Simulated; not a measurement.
## Electronic structure of AlClH6O2Si2 in real space

The calculation's input:

```
crystal:
  periodic: [false, false, false]
  atoms:
    - {symbol: Al, position_ang: [0.469120, -1.002793, -0.328728]}
    - {symbol: Cl, position_ang: [1.307775, -2.809887, -0.940823]}
    - {symbol: O, position_ang: [-1.001396, -1.012813, 0.478701]}
    - {symbol: O, position_ang: [1.279408, 0.429775, -0.653969]}
    - {symbol: Si, position_ang: [-2.450399, -1.047241, 1.265735]}
    - {symbol: Si, position_ang: [2.101815, 1.817080, -0.999382]}
    - {symbol: H, position_ang: [-3.048150, 0.321379, 1.296529]}
    - {symbol: H, position_ang: [-3.392500, -1.969597, 0.564096]}
    - {symbol: H, position_ang: [-2.255392, -1.522114, 2.668330]}
    - {symbol: H, position_ang: [3.235990, 1.986592, -0.042435]}
    - {symbol: H, position_ang: [2.641218, 1.760518, -2.390972]}
    - {symbol: H, position_ang: [1.189508, 2.994104, -0.882885]}
basis:
  gaussian: {orbitals: def2-SVPD}
hamiltonian: {xc: {name: PBE0}}
output: {forces: true, orbitals: {seedname: orbitals}}
```

Launched as:

```sh
dft run input.yaml --threads 2 --pin off --max-ram 6090MiB --events-out events.jsonl --progress --plain --runs-dir runs
```

Geometry: PBE0-D4/def2-SVP.

Level of theory: isolated molecule in a Gaussian basis; Kohn-Sham density functional theory, functional PBE0.

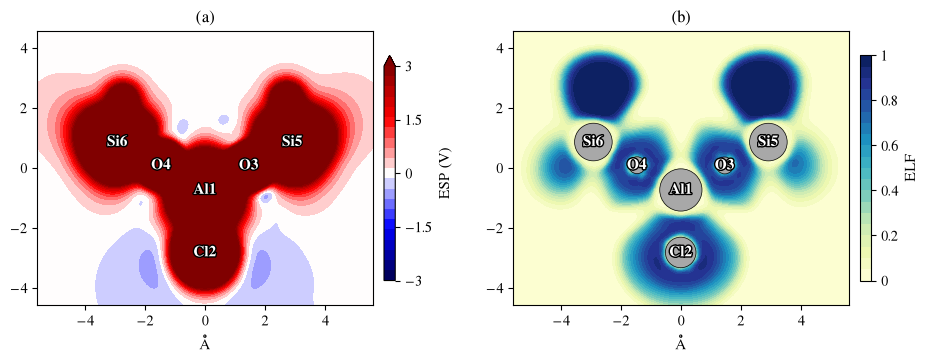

Figure 1. (a) electrostatic potential; (b) ELF on the plane of atoms O3, Al1 and O4. Grey discs cover the atomic cores in the ELF map.

**What do the fields say about this system?**

- Atoms in the plane: Al, Cl, O and Si.
- Si–O (1.65 Å): the ELF peaks at about 0.85 between the atoms, as expected for a polar covalent bond.
- Al–O (1.68 Å): the ELF peaks at about 0.85 in the valence shell of O, 0.6 Å from its nucleus, and is about 0.35 at the midpoint.
- Al–Cl (2.08 Å): the ELF peaks at about 0.90 in the valence shell of Cl, 0.9 Å from its nucleus, and is about 0.85 at the midpoint.
- The ELF also peaks beside Cl2, away from the bonds: lone-pair regions.
- In this plane, outside the dense part of the molecule, the potential is most negative (−0.5 V) near O3 and O4.

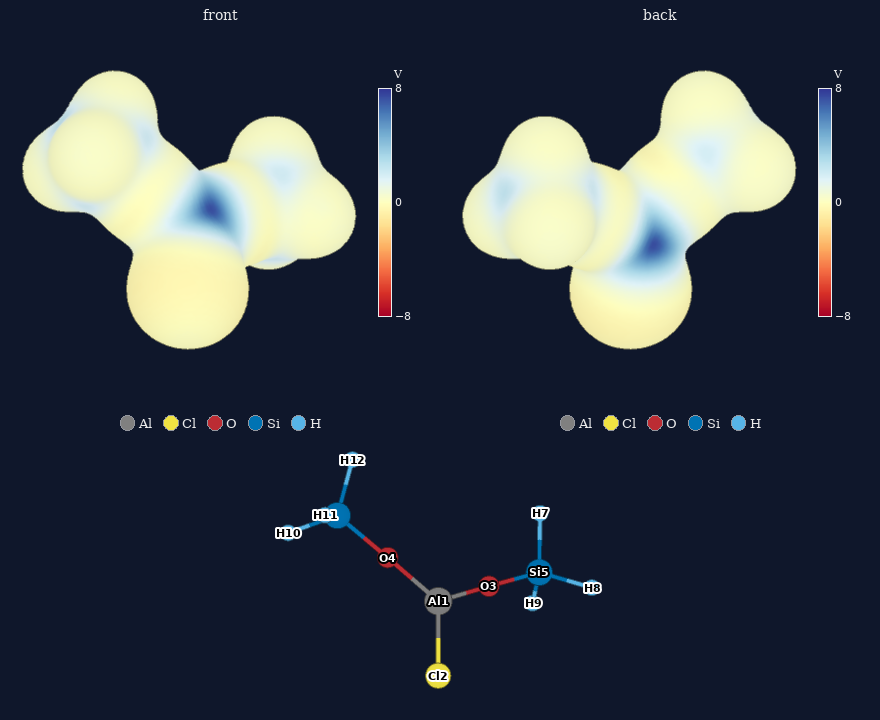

Figure 2. The molecular electrostatic potential painted on the density surface at 0.004 e/bohr³, seen from the front and from behind; the colour scale runs from red (negative) to blue (positive). The bare structure is drawn below in the same view.

**Describe the electrostatic potential map.**

The most negative region (about −0.5 V, or −12 kcal/mol for a unit charge) lies over Cl2, the most positive (about +6.8 V, or +157 kcal/mol for a unit charge) over Al1.

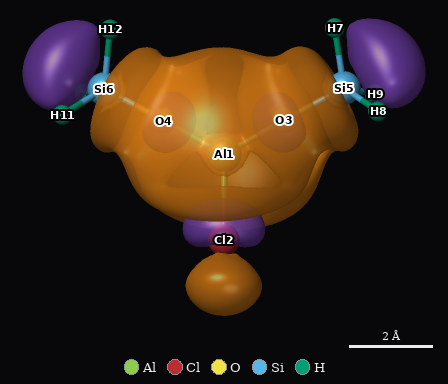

Figure 3. One frontier orbital at ±0.05 Å⁻³ᐟ² (orange and purple are the two phases), seen across its widest extent.

**Which orbital is it: HOMO or LUMO?**

The LUMO, at −1.22 eV. It lies mainly on Al1 (about 50 %), Cl2 (about 10 %), Si5 (about 10 %) and Si6 (about 10 %).

The run behind this (12 atoms in its input) took 13 s (wall time) on 2 threads of Arm Neoverse V1. The host was shared with other jobs. The program was a development build.
